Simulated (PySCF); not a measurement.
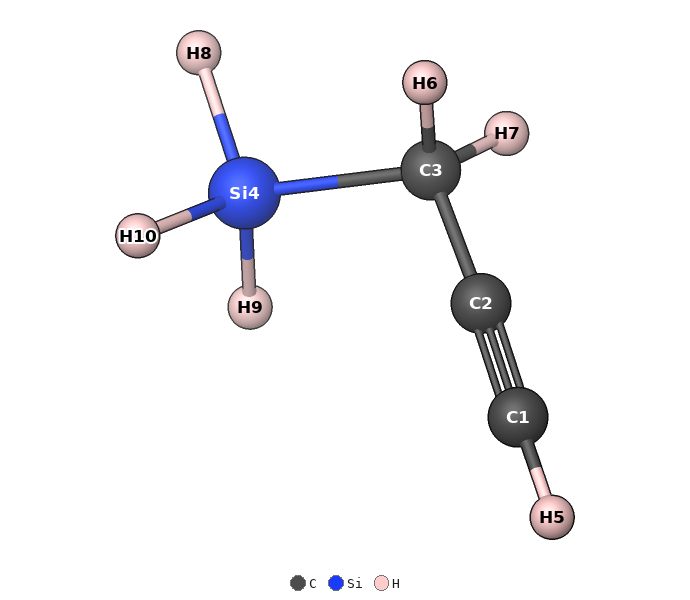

Numbered structure. The geometry was computed by an optimisation with PBE0-D3(BJ)/def2-SVP. No frequency run is at hand to confirm it as a minimum.

What are the angles C2–C1–H5, C1–C2–C3, C2–C3–Si4, C2–C3–H6, Si4–C3–H6, C3–Si4–H8, C3–Si4–H9?

| angle | degrees |
| --- | --- |
| C2–C1–H5 | 179.2 |
| C1–C2–C3 | 177.5 |
| C2–C3–Si4 | 111.6 |
| C2–C3–H6 | 110.7 |
| Si4–C3–H6 | 108.4 |
| C3–Si4–H8 | 109.1 |
| C3–Si4–H9 | 109.8 |

Time and hardware: the PBE0-D3(BJ)/def2-SVP geometry optimisation behind this (10 atoms in its input) took 25 s of wall time on one thread of Arm Neoverse N1, with a peak memory of 0.38 GiB. The host was shared, so the time is rough.
